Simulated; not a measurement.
# Electron bands of puckered SnS 3 layers in an electric field

Puckered SnS 3 layers, a = 4.168 Å and b = 4.037 Å in the plane. Calculated with the PBE functional (a plane-wave cutoff of 420 eV and 10 × 12 × 1 k-points). The field stands at right angles to the layer. Each panel has its zero at its own valence-band top.

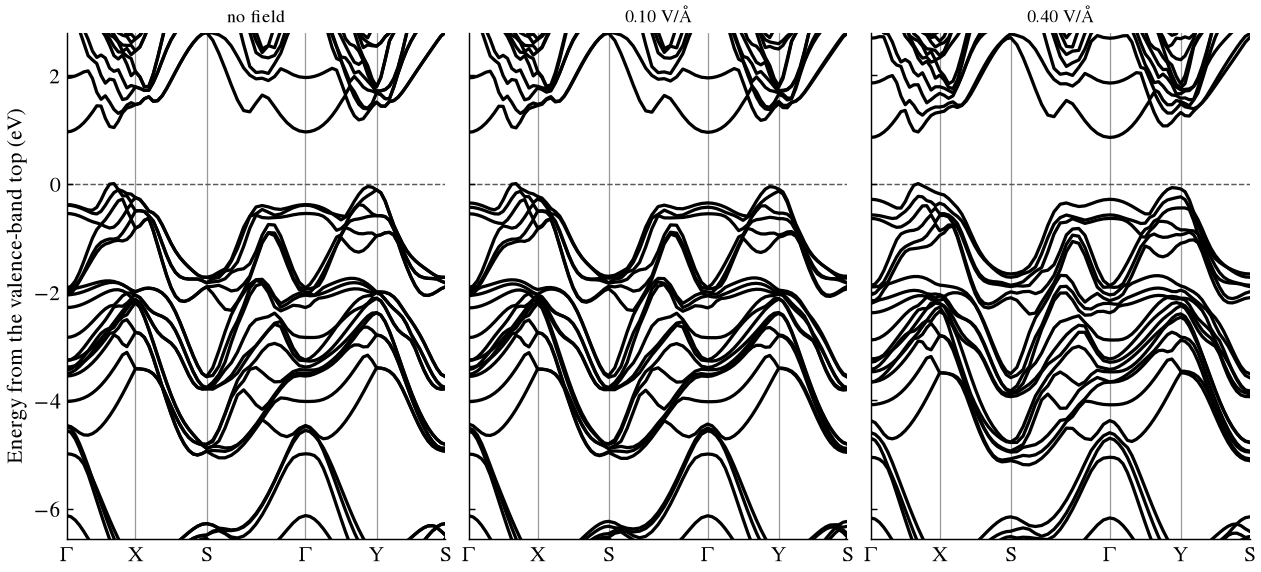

```
   field  gap on the path (eV)  smallest vertical gap (eV)                                     valence top  conduction bottom
no field                  0.95                        1.03  between X and Γ (about 31 % of the way from X)                  Γ
0.10 V/Å                  0.95                        1.03  between X and Γ (about 31 % of the way from X)                  Γ
0.40 V/Å                  0.85                        0.95  between X and Γ (about 31 % of the way from X)                  Γ
```

The gap on this path is largest with no field, 0.95 eV, and smallest with 0.40 V/Å, 0.85 eV. PBE as a rule gives too small a gap, so the measured one is probably larger. Spin–orbit coupling is left out.

Measured cost of the runs behind these results (PBE-D3(BJ), SnS, 12 atoms, k-mesh 10×12×1, cutoff 420 eV), all on 4 threads of AMD EPYC 7R43 (Zen 3), shared host:

| run | runs | wall time |
| --- | --- | --- |
| SCF, bands and DOS | 1 | 85 s |
| SCF and bands | 2 | 89 to 91 s each |
